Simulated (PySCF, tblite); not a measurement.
# Si3H7F: metal-cation adducts, part 2 of 3

tblite 0.8.0 and PySCF 2.14.0. Atoms count from 0.

### Step 8. Relaxing the molecule with GFN2-xTB

This step treats AlFH₇Si₃+, `F[SiH]([SiH3])[SiH3].[Al+]`.

The job: settings as JSON, then the geometry in Å.

```
{"job": {"kind": "relax", "xc": "GFN2-xTB", "basis": "xTB"}, "charge": 1, "multiplicity": 1}
F     -0.008700    -2.110400    -0.964900
Si     0.128000    -0.483400    -0.788700
Si    -1.933600     0.427200    -0.199700
Si     1.841900    -0.041500     0.779100
H      0.554100     0.077200    -2.071500
H     -2.983100     0.090500    -1.240000
H     -1.812000     1.923800    -0.156300
H     -2.414100    -0.038700     1.128500
H      3.148900    -0.644400     0.350100
H      1.993900     1.418700     0.924200
H      1.505300    -0.609300     2.135900
Al     0.061900    -3.932200    -1.368600
```

Log:

```text
step      E/eV     max force
  0    -384.28958    4.325
  1    -384.72115    2.759
  2    -385.16026    1.686
  3    -385.30400    1.605
  4    -385.39576    1.287
  5    -385.48872    0.512
  6    -385.50536    0.427
  7    -385.52329    0.362
  8    -385.53640    0.295
  9    -385.55495    0.341
 10    -385.57010    0.327
 11    -385.58592    0.274
 12    -385.59809    0.313
 13    -385.60606    0.312
 14    -385.61348    0.212
 15    -385.61893    0.198
 16    -385.62131    0.143
 17    -385.62251    0.077
 18    -385.62361    0.130
 19    -385.62557    0.210
 20    -385.62857    0.246
 21    -385.63157    0.183
 22    -385.63326    0.086
 23    -385.63412    0.073
 24    -385.63494    0.115
 25    -385.63637    0.145
 26    -385.63897    0.164
 27    -385.64330    0.238
 28    -385.64899    0.281
 29    -385.65480    0.268
 30    -385.65912    0.195
 31    -385.66119    0.137
 32    -385.66239    0.104
 33    -385.66345    0.087
 34    -385.66463    0.109
 35    -385.66636    0.164
 36    -385.66858    0.200
 37    -385.67055    0.167
 38    -385.67157    0.087
 39    -385.67206    0.083
 40    -385.67259    0.111
 41    -385.67352    0.139
 42    -385.67515    0.156
 43    -385.67765    0.159
 44    -385.68044    0.140
 45    -385.68199    0.071
 46    -385.68252    0.054
 47    -385.68297    0.074
 48    -385.68361    0.096
 49    -385.68437    0.084
 50    -385.68524    0.076
 51    -385.68599    0.068
 52    -385.68652    0.061
 53    -385.68685    0.049
 54    -385.68709    0.040
 55    -385.68738    0.051
 56    -385.68788    0.077
 57    -385.68870    0.086
 58    -385.68946    0.060
 59    -385.68979    0.046
 60    -385.68994    0.017
 61    -385.69000    0.016
 62    -385.69002    0.016
 63    -385.69008    0.024
 64    -385.69014    0.026
 65    -385.69020    0.018
 66    -385.69022    0.009
```

The steps of the relaxation: (not every step is listed)

```
step  energy from step 0 (eV)  largest force (eV/Å)
   0                   0.0000                4.3253
   1                  -0.4316                2.7588
   2                  -0.8707                1.6863
   3                  -1.0144                1.6047
   4                  -1.1062                1.2866
   5                  -1.1991                0.5121
   6                  -1.2158                0.4271
   7                  -1.2337                0.3620
   8                  -1.2468                0.2945
  13                  -1.3165                0.3119
  18                  -1.3340                0.1304
  23                  -1.3445                0.0729
  28                  -1.3594                0.2809
  33                  -1.3739                0.0872
  38                  -1.3820                0.0873
  43                  -1.3881                0.1592
  48                  -1.3940                0.0962
  53                  -1.3973                0.0495
  58                  -1.3999                0.0598
  61                  -1.4004                0.0162
  62                  -1.4004                0.0161
  63                  -1.4005                0.0245
  64                  -1.4006                0.0263
  65                  -1.4006                0.0183
  66                  -1.4006                0.0090
```

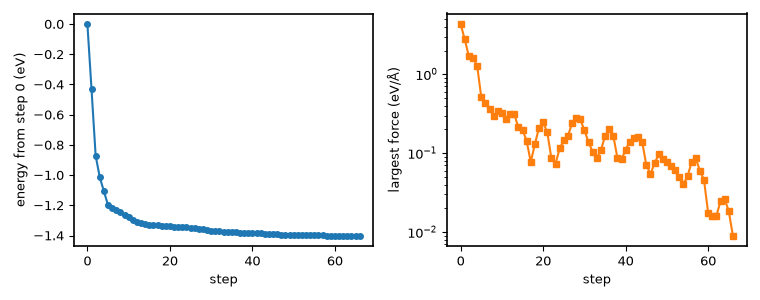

Energy and force, step by step.

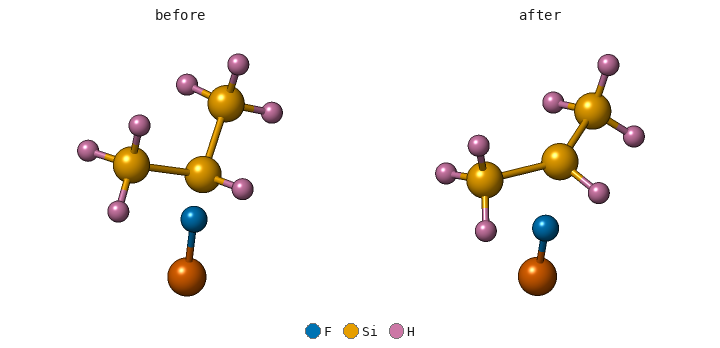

Before and after, at one scale.

Distances of close pairs at the start and the end, largest changes first:

```
   bond  before (Å)  after (Å)  change (Å)
 F0–Si1       1.642      2.477      +0.834
F0–Al11       1.867      1.681      -0.186
 Si2–H5       1.516      1.468      -0.048
Si3–H10       1.509      1.467      -0.041
 Si2–H6       1.502      1.465      -0.037
 Si3–H8       1.502      1.468      -0.034
Si1–Si2       2.329      2.363      +0.034
 Si2–H7       1.487      1.467      -0.020
```

The final coordinates are the input of the step that follows.

### Step 9. Vibrational analysis with GFN2-xTB

The job: settings as JSON, then the geometry in Å.

```
{"job": {"kind": "ir", "xc": "GFN2-xTB", "basis": "xTB"}, "charge": 1, "multiplicity": 1}
F     -0.054549    -2.209204    -0.765856
Si     0.176784     0.245303    -0.530669
Si    -2.166272     0.479959    -0.332425
Si     2.110709    -0.046185     0.795279
H      0.556292     0.247055    -1.953997
H     -2.808091    -0.108997    -1.513536
H     -2.469131     1.908756    -0.213258
H     -2.563145    -0.244063     0.880208
H      3.119463    -0.781586     0.023466
H      2.595842     1.280886     1.183238
H      1.706212    -0.824071     1.972010
Al    -0.121571    -3.870309    -1.016289
```

Log:

```text
mode    cm-1     km/mol
  1      24.8      0.09
  2      33.4      0.00
  3      34.2      0.01
  4      53.1      1.75
  5      72.8      0.36
  6      84.9      5.90
  7      93.5      7.78
  8     147.3     16.29
  9     313.3      3.84
 10     379.8      5.09
 11     389.0     44.43
 12     409.8     11.56
 13     437.8     22.60
 14     464.0     68.31
 15     493.4     27.54
 16     552.9    538.34
 17     673.3     58.22
 18     714.4    863.17
 19     744.0     16.52
 20     744.6     12.51
 21     753.9    325.29
 22     759.1     10.06
 23     768.0    220.39
 24    2167.6    106.52
 25    2229.4     85.76
 26    2234.8     53.95
 27    2237.4     39.23
 28    2247.8    471.83
 29    2257.4     20.61
 30    2261.9    437.72
ZPE 148.204  H(298)-E 182.790  G(298)-E 48.141 kJ/mol  S 451.61 J/(mol K)
```

Which atoms move in the most intense modes:

```
cm⁻¹  km/mol                                atoms
 553   538.3                    H4 69 %, Si1 11 %
 714   863.2  H7 17 %, H10 17 %, H6 16 %, H9 16 %
 754   325.3  H6 27 %, H7 26 %, H9 22 %, H10 19 %
 768   220.4  H8 32 %, H10 24 %, H5 21 %, H7 15 %
2168   106.5                              H4 94 %
2229    85.8           H8 45 %, H5 30 %, H10 11 %
2248   471.8                    H7 52 %, H10 24 %
2262   437.7                     H9 53 %, H6 35 %
```

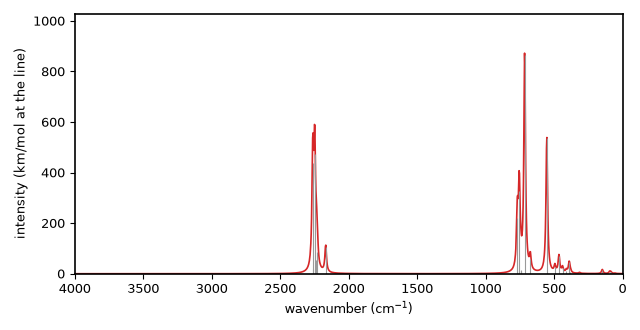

The infrared spectrum from these modes, unscaled. Lines are broadened to a width of 14 cm⁻¹ (Lorentzian).

### Step 10. Optimising the geometry at B3LYP/6-31G*

This step treats AlFH₇Si₃+, `F[SiH]([SiH3])[SiH3].[Al+]`.

Settings changed since step 9:

```diff
@@ -1,2 +1,2 @@
-{"job": {"kind": "ir", "xc": "GFN2-xTB", "basis": "xTB"}, "charge": 1, "multiplicity": 1}
+{"job": {"xc": "B3LYP", "basis": "6-31G*", "grid": 1, "kind": "geom"}, "charge": 1, "multiplicity": 1}
 F     -0.054549    -2.209204    -0.765856
```

Log:

```text
step   0  E = -1214.73694220  max force = 0.045459
step   1  E = -1214.74692961  max force = 0.029927
step   2  E = -1214.76082956  max force = 0.024098
step   3  E = -1214.76475573  max force = 0.016540
step   4  E = -1214.76517112  max force = 0.019908
step   5  E = -1214.76723023  max force = 0.005910
step   6  E = -1214.76698953  max force = 0.007248
step   7  E = -1214.76795180  max force = 0.002591
step   8  E = -1214.76824484  max force = 0.001362
step   9  E = -1214.76835349  max force = 0.001198
step  10  E = -1214.76841509  max force = 0.001119
step  11  E = -1214.76845953  max force = 0.001321
step  12  E = -1214.76855457  max force = 0.000906
step  13  E = -1214.76858244  max force = 0.000585
step  14  E = -1214.76859744  max force = 0.000497
step  15  E = -1214.76861050  max force = 0.000565
step  16  E = -1214.76862260  max force = 0.000614
step  17  E = -1214.76863522  max force = 0.000756
step  18  E = -1214.76864542  max force = 0.000874
step  19  E = -1214.76865967  max force = 0.000874
step  20  E = -1214.76866845  max force = 0.000503
step  21  E = -1214.76867073  max force = 0.000276
optimisation converged
```

It took 5 min on 1 thread of Intel Xeon at 2.50GHz, shared host.

Relaxation path: (the energy doesn't fall at every step)

```
step  energy from step 0 (eV)  largest force component (eV/Å)
   0                   0.0000                          2.3376
   1                  -0.2718                          1.5389
   2                  -0.6500                          1.2392
   3                  -0.7568                          0.8505
   4                  -0.7681                          1.0237
   5                  -0.8242                          0.3039
   6                  -0.8176                          0.3727
   7                  -0.8438                          0.1332
   8                  -0.8518                          0.0700
   9                  -0.8547                          0.0616
  10                  -0.8564                          0.0575
  11                  -0.8576                          0.0679
  12                  -0.8602                          0.0466
  13                  -0.8610                          0.0301
  14                  -0.8614                          0.0256
  15                  -0.8617                          0.0291
  16                  -0.8621                          0.0316
  17                  -0.8624                          0.0389
  18                  -0.8627                          0.0449
  19                  -0.8631                          0.0449
  20                  -0.8633                          0.0259
  21                  -0.8634                          0.0142
```

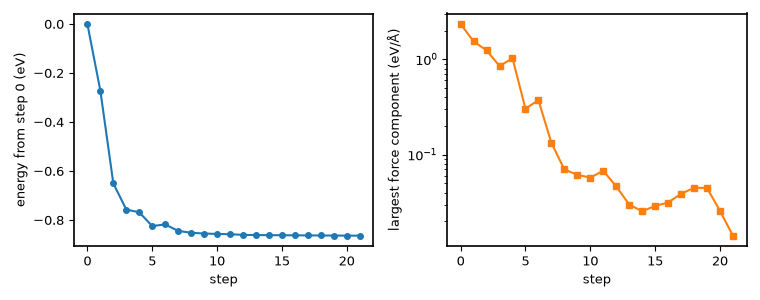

Energy and force, step by step.

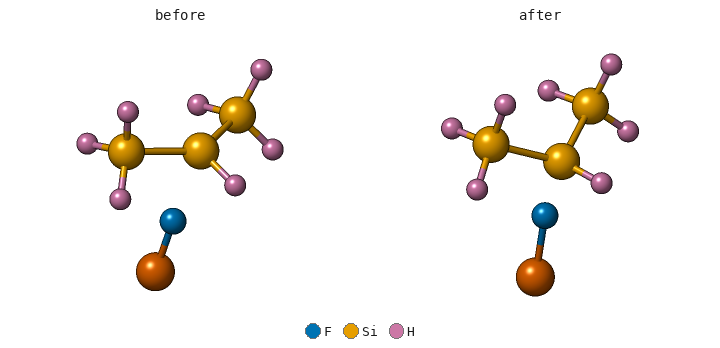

The geometry before (left) and after (right).

Distances of close pairs at the start and the end, largest changes first:

```
   bond  before (Å)  after (Å)  change (Å)
 F0–Si1       2.477      1.827      -0.650
F0–Al11       1.681      1.895      +0.214
 Si3–H9       1.465      1.482      +0.017
 Si2–H6       1.465      1.482      +0.017
 Si2–H5       1.468      1.484      +0.016
 Si3–H8       1.468      1.484      +0.016
 Si2–H7       1.467      1.482      +0.015
Si3–H10       1.467      1.482      +0.015
```

The end geometry stands in the next job.

```
                         at the end point                value
  point group (found at 0.08 Å tolerance)                   Cs
rotational constants (GHz, main isotopes)  1.693, 1.143, 0.729
```

### Step 11. Single point (AlFH7Si3+): PBE0-D3(BJ)/def2-TZVP

Geometry: B3LYP/6-31G*.

The job: settings as JSON, then the geometry in Å.

```
{"job": {"kind": "sp", "xc": "PBE0", "basis": "def2-TZVP", "d3": "d3bj", "grid": 2}, "charge": 1, "multiplicity": 1}
F     -0.024280    -2.073808    -0.848278
Si     0.134968    -0.279031    -0.546689
Si    -2.042239     0.393874     0.073070
Si     1.945518    -0.118706     0.961743
H      0.495854     0.136426    -1.926528
H     -2.987494    -0.090552    -0.962791
H     -2.003625     1.874777     0.128583
H     -2.354416    -0.192262     1.398339
H      3.092236    -0.860992     0.382603
H      2.239145     1.328668     1.089057
H      1.527433    -0.705609     2.257231
Al    -0.109527    -3.870892    -1.442627
```

Log:

```text
coarse grid: 11928 points
cycle   1  E = -1214.2130317774  dE =  1.173e-02  |g| = 4.951e-01  |ddm| = 2.398e+00
cycle   2  E = -1214.1793589669  dE =  3.367e-02  |g| = 7.238e-01  |ddm| = 7.735e-01
cycle   3  E = -1214.2575227746  dE = -7.816e-02  |g| = 8.467e-02  |ddm| = 3.076e-01
cycle   4  E = -1214.2588237905  dE = -1.301e-03  |g| = 2.021e-02  |ddm| = 8.004e-02
cycle   5  E = -1214.2589398862  dE = -1.161e-04  |g| = 5.540e-03  |ddm| = 2.343e-02
cycle   6  E = -1214.2589468622  dE = -6.976e-06  |g| = 6.415e-04  |ddm| = 5.441e-03
final grid: 96880 points
cycle   7  E = -1214.2611870612  dE = -2.676e-05  |g| = 1.847e-03  |ddm| = 1.277e-02
cycle   8  E = -1214.2611867949  dE =  2.663e-07  |g| = 2.258e-03  |ddm| = 1.995e-03
cycle   9  E = -1214.2611875779  dE = -7.830e-07  |g| = 4.013e-04  |ddm| = 1.159e-03
cycle  10  E = -1214.2611875994  dE = -2.153e-08  |g| = 1.023e-04  |ddm| = 2.409e-04
cycle  11  E = -1214.2611876019  dE = -2.475e-09  |g| = 2.347e-05  |ddm| = 1.014e-04
converged SCF energy = -1214.2611876019
```

Wall time 26 s (1 thread of Intel Xeon at 2.50GHz, shared host); peak memory 0.7 GiB.

### Step 12. Geometry optimisation with GFN2-xTB

This step treats FH7LiSi3+, `F[SiH]([SiH3])[SiH3].[Li+]`.

The job: settings as JSON, then the geometry in Å.

```
{"job": {"kind": "relax", "xc": "GFN2-xTB", "basis": "xTB"}, "charge": 1, "multiplicity": 1}
F     -0.008700    -2.110400    -0.964900
Si     0.128000    -0.483400    -0.788700
Si    -1.933600     0.427200    -0.199700
Si     1.841900    -0.041500     0.779100
H      0.554100     0.077200    -2.071500
H     -2.983100     0.090500    -1.240000
H     -1.812000     1.923800    -0.156300
H     -2.414100    -0.038700     1.128500
H      3.148900    -0.644400     0.350100
H      1.993900     1.418700     0.924200
H      1.505300    -0.609300     2.135900
Li     0.065600    -4.003800    -1.384700
```

Log:

```text
step      E/eV     max force
  0    -365.20342    3.032
  1    -365.42833    1.831
  2    -365.66569    0.866
  3    -365.76939    0.545
  4    -365.81530    0.549
  5    -365.83641    0.331
  6    -365.85534    0.293
  7    -365.86239    0.297
  8    -365.87483    0.206
  9    -365.88102    0.220
 10    -365.88658    0.201
 11    -365.89144    0.226
 12    -365.89819    0.299
 13    -365.90764    0.296
 14    -365.91624    0.180
 15    -365.91951    0.097
 16    -365.92085    0.088
 17    -365.92224    0.106
 18    -365.92398    0.118
 19    -365.92633    0.144
 20    -365.92883    0.174
 21    -365.93129    0.193
 22    -365.93389    0.184
 23    -365.93713    0.193
 24    -365.94048    0.161
 25    -365.94264    0.085
 26    -365.94376    0.083
 27    -365.94464    0.081
 28    -365.94584    0.115
 29    -365.94783    0.135
 30    -365.95074    0.167
 31    -365.95392    0.161
 32    -365.95637    0.136
 33    -365.95780    0.088
 34    -365.95882    0.077
 35    -365.95989    0.085
 36    -365.96112    0.133
 37    -365.96281    0.173
 38    -365.96526    0.176
 39    -365.96809    0.140
 40    -365.97019    0.102
 41    -365.97120    0.072
 42    -365.97176    0.090
 43    -365.97247    0.092
 44    -365.97358    0.081
 45    -365.97505    0.099
 46    -365.97634    0.078
 47    -365.97712    0.076
 48    -365.97746    0.052
 49    -365.97762    0.032
 50    -365.97774    0.030
 51    -365.97794    0.042
 52    -365.97814    0.047
 53    -365.97844    0.043
 54    -365.97862    0.028
 55    -365.97868    0.013
 56    -365.97869    0.012
 57    -365.97872    0.014
 58    -365.97876    0.019
 59    -365.97881    0.023
 60    -365.97887    0.016
 61    -365.97890    0.015
 62    -365.97891    0.011
 63    -365.97894    0.019
 64    -365.97898    0.030
 65    -365.97906    0.038
 66    -365.97916    0.035
 67    -365.97924    0.020
 68    -365.97926    0.011
 69    -365.97928    0.011
 70    -365.97930    0.019
 71    -365.97934    0.027
 72    -365.97940    0.033
 73    -365.97948    0.025
 74    -365.97953    0.011
 75    -365.97954    0.010
```

Relaxation path: (not every step is listed)

```
step  energy from step 0 (eV)  largest force (eV/Å)
   0                   0.0000                3.0318
   1                  -0.2249                1.8307
   2                  -0.4623                0.8663
   3                  -0.5660                0.5454
   4                  -0.6119                0.5489
   5                  -0.6330                0.3314
   6                  -0.6519                0.2934
   7                  -0.6590                0.2970
   8                  -0.6714                0.2056
  14                  -0.7128                0.1799
  20                  -0.7254                0.1738
  26                  -0.7403                0.0826
  32                  -0.7529                0.1362
  38                  -0.7618                0.1759
  44                  -0.7702                0.0808
  50                  -0.7743                0.0298
  56                  -0.7753                0.0120
  62                  -0.7755                0.0115
  68                  -0.7758                0.0109
  70                  -0.7759                0.0188
  71                  -0.7759                0.0274
  72                  -0.7760                0.0326
  73                  -0.7761                0.0249
  74                  -0.7761                0.0107
  75                  -0.7761                0.0101
```

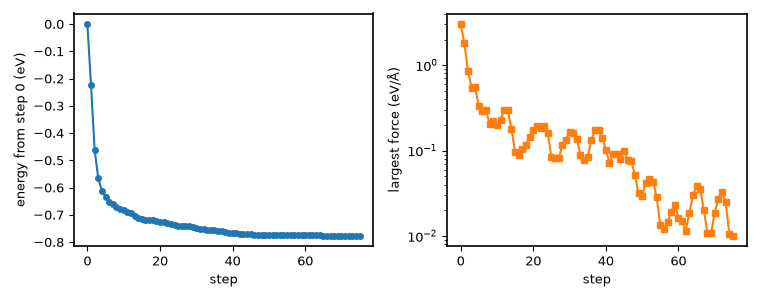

Energy and force, step by step.

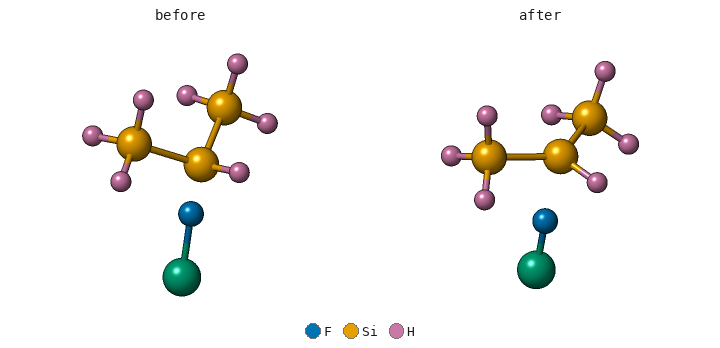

Before and after, at one scale.

Close pairs (by a distance rule), those that changed most:

```
   bond  before (Å)  after (Å)  change (Å)
 F0–Si1       1.642      2.185      +0.543
F0–Li11       1.941      1.602      -0.339
 Si2–H5       1.516      1.469      -0.047
Si3–H10       1.509      1.469      -0.040
 Si2–H6       1.502      1.465      -0.037
 Si3–H8       1.502      1.469      -0.033
Si1–Si2       2.329      2.350      +0.020
 Si2–H7       1.487      1.469      -0.018
```

The next job starts from the end point, and lists it.

### Step 13. Vibrational analysis with GFN2-xTB

The job: settings as JSON, then the geometry in Å.

```
{"job": {"kind": "ir", "xc": "GFN2-xTB", "basis": "xTB"}, "charge": 1, "multiplicity": 1}
F     -0.017893    -2.087662    -0.794491
Si     0.188894     0.080790    -0.624723
Si    -2.114228     0.434004    -0.321934
Si     2.061401    -0.063373     0.787636
H      0.564176     0.082731    -2.046662
H     -2.885700    -0.109772    -1.447256
H     -2.345070     1.875533    -0.201810
H     -2.519902    -0.251177     0.912312
H      3.161270    -0.780048     0.129439
H      2.486391     1.294436     1.136178
H      1.657647    -0.800320     1.992598
Li    -0.150698    -3.669220    -1.009195
```

Log:

```text
mode    cm-1     km/mol
  1      27.1      0.94
  2      32.1      0.77
  3      60.2     19.38
  4      73.8      5.54
  5      84.6     17.23
  6     138.3     74.62
  7     141.3     61.81
  8     201.7     51.45
  9     331.4      3.38
 10     384.4      8.74
 11     418.3     17.21
 12     434.1     52.75
 13     453.3     44.57
 14     471.7     67.28
 15     549.0    511.55
 16     556.0     31.14
 17     701.6    244.80
 18     720.2    883.89
 19     749.8     63.52
 20     755.7     52.91
 21     759.7    274.42
 22     773.3      6.63
 23     782.8    274.50
 24    2160.1    111.79
 25    2213.3     46.76
 26    2215.4    101.81
 27    2220.0    123.18
 28    2225.4    598.68
 29    2257.9     11.47
 30    2262.5    457.13
ZPE 150.458  H(298)-E 183.550  G(298)-E 54.680 kJ/mol  S 432.23 J/(mol K)
```

The strongest bands and the atoms that carry them (share of the mass-weighted mode):

```
cm⁻¹  km/mol                                atoms
 549   511.6                    H4 65 %, Si1 16 %
 702   244.8                   Li11 73 %, F0 24 %
 720   883.9  H10 17 %, H9 17 %, H6 17 %, H7 17 %
 760   274.4  H6 23 %, H7 22 %, H9 20 %, H10 19 %
 783   274.5  H5 29 %, H8 24 %, H7 21 %, H10 16 %
2220   123.2                     H8 48 %, H5 39 %
2225   598.7           H7 44 %, H10 27 %, H8 16 %
2262   457.1                     H6 48 %, H9 46 %
```

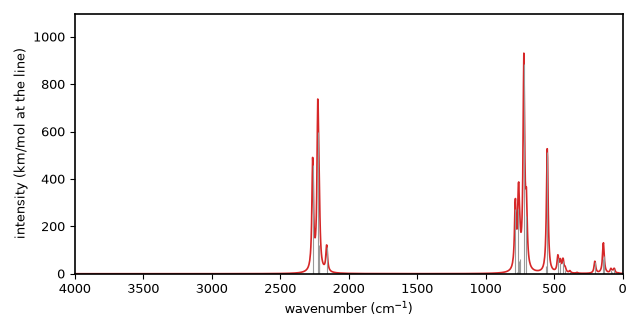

The infrared spectrum from these modes, unscaled. Lines are broadened to a width of 14 cm⁻¹ (Lorentzian).

(Part 2 of 3 ends here.)
